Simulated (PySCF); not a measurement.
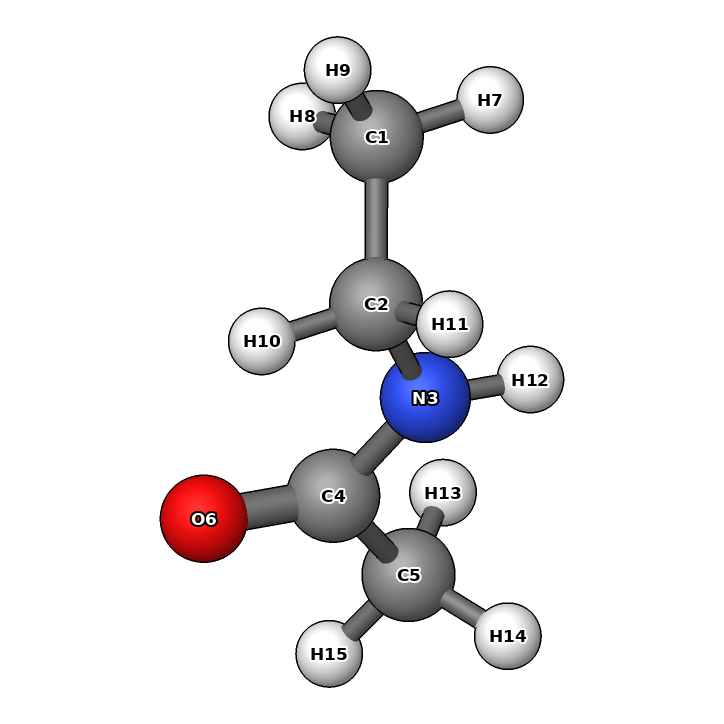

The thickness of each stick grows with its Mayer bond order. Computed geometry: GFN2-xTB optimisation. No frequency run is at hand to confirm it as a minimum. Computed with PBE0/pcSseg-1 (PySCF 2.14.0).

**Which bond has the highest Mayer bond order?**

C4–O6, 1.92, at a length of 1.211 Å.

List the Mayer bond orders of C1–C2, C1–H7, C1–H8, C1–H9, C2–N3, C2–H10, C2–H11, N3–C4, N3–H12, C4–C5, C4–O6, C5–H13, C5–H14, C5–H15.

| bond | Mayer order | length (Å) |
| --- | --- | --- |
| C1–C2 | 1.06 | 1.525 |
| C1–H7 | 0.97 | 1.089 |
| C1–H8 | 0.97 | 1.087 |
| C1–H9 | 0.97 | 1.086 |
| C2–N3 | 0.91 | 1.445 |
| C2–H10 | 0.94 | 1.092 |
| C2–H11 | 0.95 | 1.096 |
| N3–C4 | 1.15 | 1.354 |
| N3–H12 | 0.93 | 1.008 |
| C4–C5 | 0.99 | 1.516 |
| C4–O6 | 1.92 | 1.211 |
| C5–H13 | 0.95 | 1.088 |
| C5–H14 | 0.95 | 1.088 |
| C5–H15 | 0.96 | 1.086 |

Run time: the PBE0/pcSseg-1 NMR shielding run behind this (15 atoms in its input) took 16 s (wall time) on one thread (processor not recorded).
